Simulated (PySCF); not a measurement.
# C$_{9}$H$_{12}$N$_{2}$Si (SMILES C#Cc1ccnc([Si](C)(C)C)n1): what the fields show

```xyz
24

C     4.4562    0.0108    1.6822
C     3.5172   -0.2369    0.9767
C     2.4214   -0.5421    0.1271
C     2.5926   -1.3785   -0.9805
C     1.4579   -1.6145   -1.7377
N     0.2840   -1.0820   -1.4427
C     0.2145   -0.2916   -0.3739
Si   -1.4812    0.4626    0.0677
C    -2.3871   -0.7885    1.1888
C    -1.1788    2.0971    0.9970
C    -2.4505    0.7256   -1.5508
N     1.2377   -0.0082    0.4190
H     5.2739    0.2308    2.3023
H     3.5520   -1.8080   -1.2213
H     1.4852   -2.2520   -2.6143
H    -2.5284   -1.7384    0.6819
H    -1.8260   -0.9793    2.0987
H    -3.3664   -0.4180    1.4759
H    -2.1036    2.5014    1.3971
H    -0.4925    1.9478    1.8245
H    -0.7444    2.8498    0.3457
H    -1.9925    1.4923   -2.1685
H    -2.4788   -0.1894   -2.1338
H    -3.4742    1.0291   -1.3538
```

Geometry: GFN2-xTB.

Level of theory: PBE0/6-31G*, SCF density, gas phase, non-relativistic in PySCF.

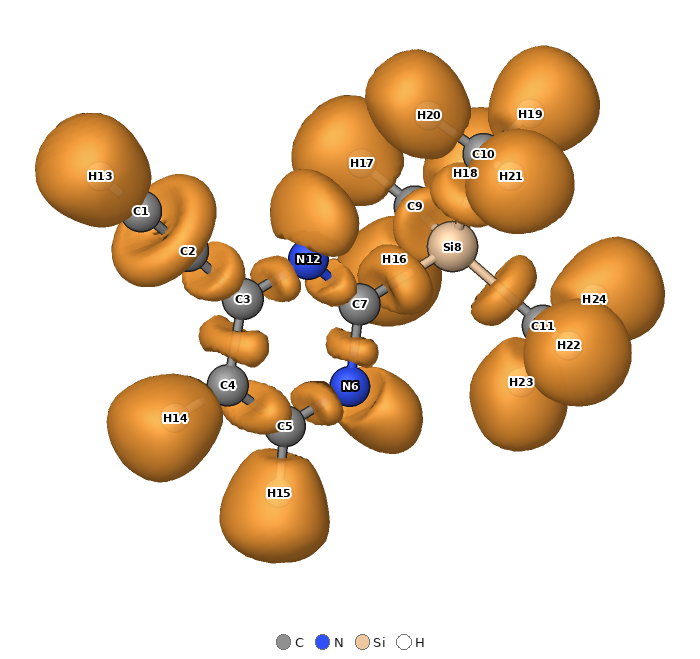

Figure 1. Isosurface of the ELF at 0.8 (orange), seen at a tilt. Only the valence region is drawn (cores and ρ < 0.01 e/Å³ removed).

Question: Describe the localisation domains.

Answer: The ELF exceeds this value in four regions between bonded C–C atoms (shared pairs), four regions between bonded C–N atoms (shared pairs), four regions between bonded C–Si atoms (shared pairs), twelve regions around hydrogen nuclei and two lobes on N, pointing away from the bonds (lone pairs).


C–C (1.20 Å): the ELF peaks at about 0.85 between the atoms: a multiple bond. C–N (1.32 Å): the ELF peaks at about 0.90 between the atoms, as expected for localised, covalent bonding.

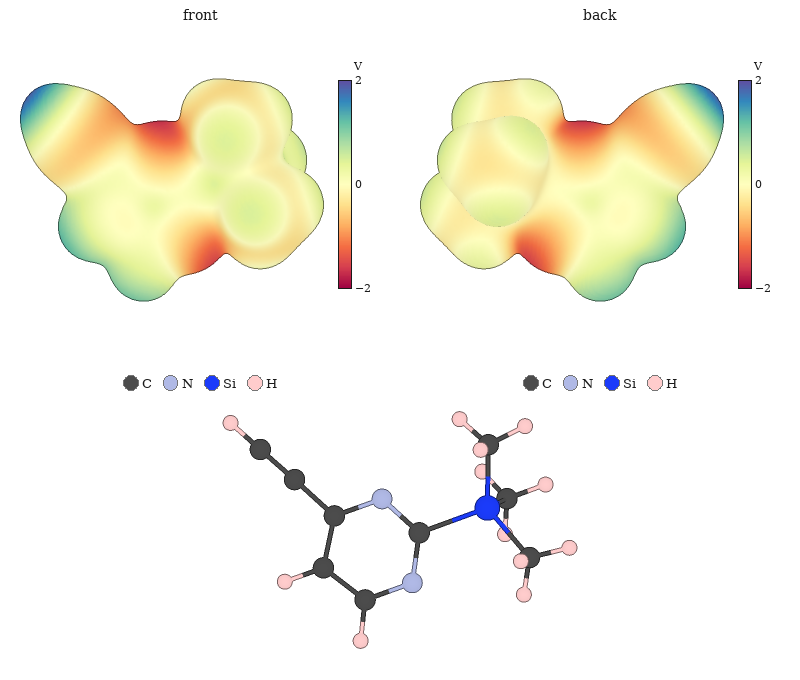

Figure 2. The electrostatic potential painted on the density surface at 0.002 e/bohr³, seen from the front and from behind; the colour scale runs from red (negative) to blue (positive). The bare structure is drawn below in the same view.

Question: Which sites attract a positive test charge, and which a negative one?

Answer: A positive charge is drawn to the negative regions and a negative charge to the positive ones. The most negative region (about −1.6 V, or −37 kcal/mol for a unit charge) lies over N12, the most positive (about +1.8 V, or +42 kcal/mol for a unit charge) over H13. N12 is a likely acceptor of a hydrogen bond.

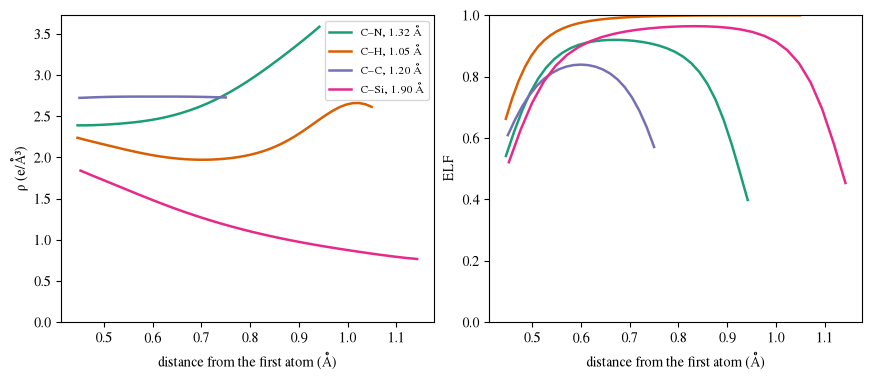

Figure 3. Total electron density and ELF along straight lines between neighbouring atoms. The curves leave out the atomic cores.

Question: What kind of bonding do the profiles show?

Answer: C–N (1.32 Å): the density is about 2.5 e/Å³ at the midpoint; the ELF peaks at about 0.90 between the atoms; a covalent bond.
C–H (1.05 Å): the density is about 2.1 e/Å³ at the midpoint; the ELF climbs to about 1 towards the hydrogen, as it does in any bond to H; a covalent bond by its length.
C–C (1.20 Å): the density is about 2.7 e/Å³ at the midpoint; the ELF peaks at about 0.85 between the atoms: a short, multiple covalent bond.
C–Si (1.90 Å): the density is about 0.92 e/Å³ at the midpoint; the ELF peaks at about 0.95 between the atoms; localised, covalent bonding.

Run time: the PBE0/6-31G* NMR shielding run behind this (24 atoms in its input) took 62 s of wall time on one thread of Arm Neoverse V1, with a peak memory of 1 GiB. The host was shared with other jobs.
